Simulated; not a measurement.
## Geometry relaxation, with input and output: WHSe$_{2}$ (part 1 of 3)

- system: WHSe$_{2}$ (slab, 4 atoms in the cell)
- method: DFT PBE+D3(BJ), scalar-relativistic, plane waves, PAW, PAW set soft_1, spin-polarised

The input holds or restrains some coordinates. Forces given for the steps count only the free coordinates. Figures and captions count atoms from 1; the log counts them from 0 in places.

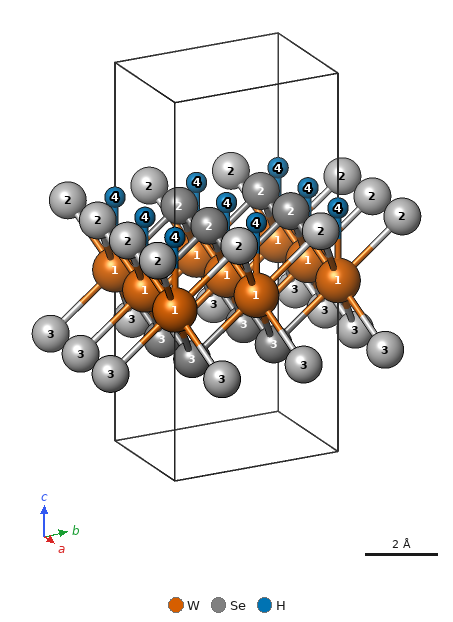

The structure as given in the input (ball-and-stick view of the 2 × 2 repeat of the cell, with the vacuum cut short, seen slightly off an axis; neighbours outside the cell are drawn fainter; atoms are numbered from 1 in the order of the input). An atom can appear more than once, as a periodic image.

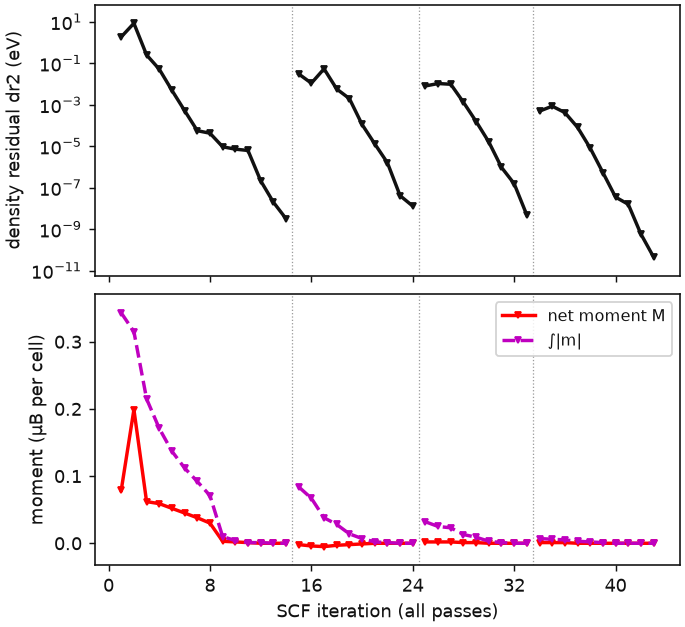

Convergence of the self-consistent field: density residual dr2 and magnetic moment against the SCF iteration. The dotted lines part the SCF passes of the relaxation: geometry steps, rejected trials and re-solves on a re-selected basis. The passes take 14, 10, 9 and 10 iterations. The net moment goes from 0.1 to 0.0 μB per cell, and ∫|m| falls to zero.

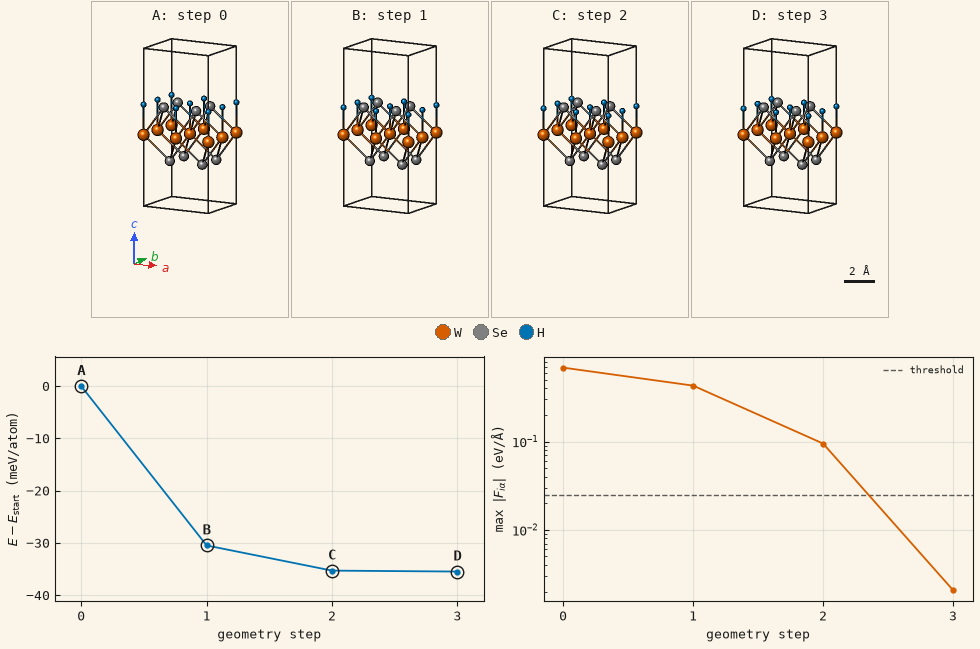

Frames of the restrained relaxation (ball-and-stick view of the 2 × 2 repeat of the cell, with the vacuum cut short, seen slightly off an axis) above the curves, on which the letters mark them (the first geometry is step 0 here and step 1 in the log).

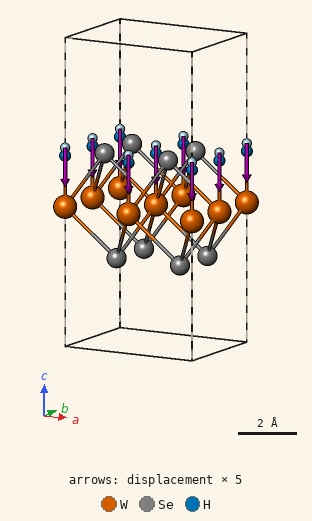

Start (faint) and end (solid) with the displacements as pink arrows, magnified 5 times (ball-and-stick view of the 2 × 2 repeat of the cell, with the vacuum cut short, seen slightly off an axis). H4 moves most: 0.28 Å. W and Se stay in place. The lattice vectors keep their values. Distances before and after: W1–H4 2.071 → 1.791 Å. Over 3 geometry steps the energy falls by 35.5 meV per atom. The largest force component goes from 0.69 to 0.0021 eV/Å. (Atoms are counted from 1 in the order of the input.)

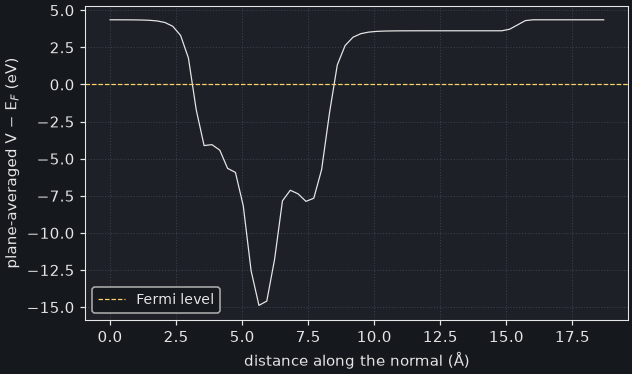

Plane average of the electrostatic potential energy of an electron across the cell, from the Fermi level. The vacuum level lies 3.62 eV above the Fermi level on the upper side and 4.36 eV on the lower.

The input that produced these results follows, with the program's output.

## Input
```yaml
crystal:
  lattice:
    - [3.243785421, 0.0, 0.0]
    - [-1.6218927105, 2.809200579, 0.0]
    - [0.0, 0.0, 18.9782463979]
  atoms:
    - { symbol: W, position: [0.0, 0.0, 0.3024053476] }
    - { symbol: Se, position: [0.3333333333, 0.6666666667, 0.394043066] }
    - { symbol: Se, position: [0.6666666667, 0.3333333333, 0.2107676292] }
    - { symbol: H, position: [1.0, 1.0, 0.4115196681], spin: 1.0 }
basis:
  ecutwfc: 420
kpoints:
  mp_grid: { grid: [9, 9, 1] }
hamiltonian:
  xc: pbe
  pseudopotentials: { kind: paw, paw: { folder: soft_1 } }
  dispersion: d3bj
scf:
  occupations: { method: gaussian, width: 0.1 }
output:
  forces: true
  eigenvalues: true
  populations: true
magnetization:
  spin_polarized: true
relax:
  adjacent_minimum: "off"
  f_tol: 0.025
  max_steps: 16
  constraints: [{ sites: [0, 1, 2] }, { sites: [3], fix: xy }]
efield:
  axis: 3
  dipole_correction: true
  ramp_width: 0.04
```

Command:
```bash
dft run input.yaml --threads 2 --pin off --max-ram 6144MiB --backend cpu --events-out ev --progress --plain --runs-dir out
```

## Output
```
Engine: dft, x86_64-unknown-linux-gnu
Pseudopotentials: kind: paw
Pseudopotential: W, paw, valence charge 14, recommended cutoff 420 eV (normal), [file]
Pseudopotential: Se, paw, valence charge 16, recommended cutoff 420 eV (normal), [file]
Pseudopotential: H, paw, valence charge 1, recommended cutoff 420 eV (normal), [file]
Functional definition: PBE
  parameter kappa = 0.804
  parameter beta = 0.06672455060314922
  exchange = pbe_x(kappa = kappa, mu = beta*pi^2/3)
  correlation = pbe_c(beta = beta)
Crystal: 4 atoms, lattice volume = 172.938 Å³
Basis set: ecut = 420 eV, 3435 PW (Γ), exchange–correlation on 48×48×256 points (8 copies of the dense FFT grid, shifted against one another)
Bands: 29, of which v1, the nominal top of the filled ones, is band 24 counted from 1 (23 counted from 0)
Symmetry: 6 space group operations
k-points: 12 of 81 (time reversal used)
Non-local potential: W, projectors of the file, l = 0: 3, l = 1: 2, l = 2: 2, l = 3: 1
Non-local potential: Se, projectors of the file, l = 0: 2, l = 1: 2, l = 2: 3, l = 3: 1
Non-local potential: H, projectors of the file, l = 0: 2, l = 1: 1
PAW form: soft (Blöchl's): semilocal exchange-correlation on the pseudo side does not see the compensation charge
PAW one-centre angular grid: W, 590 points (default); XC on 64 Gauss nodes
PAW one-centre angular grid: Se, 590 points (default); XC on 64 Gauss nodes
PAW one-centre angular grid: H, 110 points (default); XC on 64 Gauss nodes
Initial density: superposition of atomic densities (neutral atoms: chi_scale 0, normalization atom)
Starting moments: Σ|m| = 1 μB on 1 of 4 sites
Initial wavefunctions: pseudopotential atomic-orbital guess
Functional: x = pbe(κ = 0.804, μ = 0.2195149727645171), c = pbe(β = 0.06672455060314922)
```

Run time: the PBE+D3(BJ) relaxation behind this (4 atoms in its input) took 23 s of wall time on 2 threads of Intel Xeon 6975P-C (Granite Rapids), with a peak memory of 0.52 GiB. The host was shared, so the time is rough. The program was a development build.
